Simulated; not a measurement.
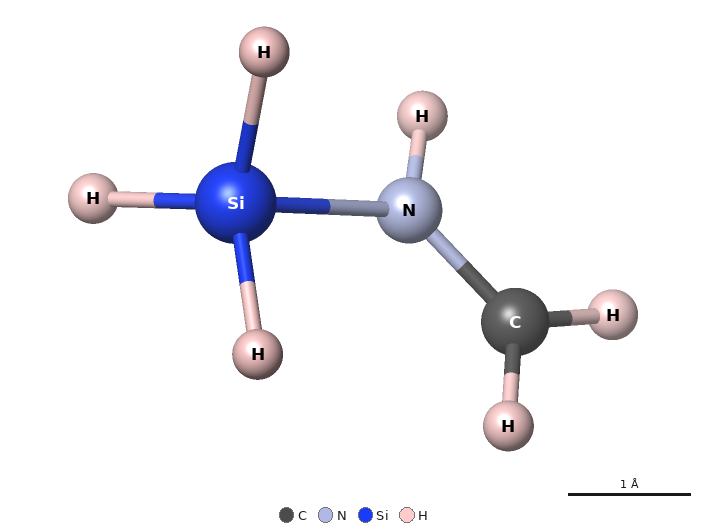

Rendered structure (ball-and-stick style).

Charge +1, singlet. The computed structure is the end point of a PBE0-D4/def2-TZVP optimisation. No frequency run is at hand to confirm it as a minimum.

**Count the atoms of each element.**

CH6NSi(+), 9 atoms: 1 carbon, 6 hydrogen, 1 nitrogen and 1 silicon.

**How many bonds of each kind are drawn?**

3 Si–H, 2 C–H, 1 C–N, 1 N–Si, 1 N–H. Sticks follow a distance rule.

**How many atoms are distinct by symmetry?**

8: 1 C, 1 N, 1 Si, 1 H, 2 H, 1 H, 1 H, 1 H.

**Give the symmetry (Schoenflies symbol).**

Cs.

The PBE0-D4/def2-TZVP run behind this (9 atoms in its input) needed 12 s on 2 threads of Arm Neoverse V2. The host was shared, so the time is rough. The program was a development build.
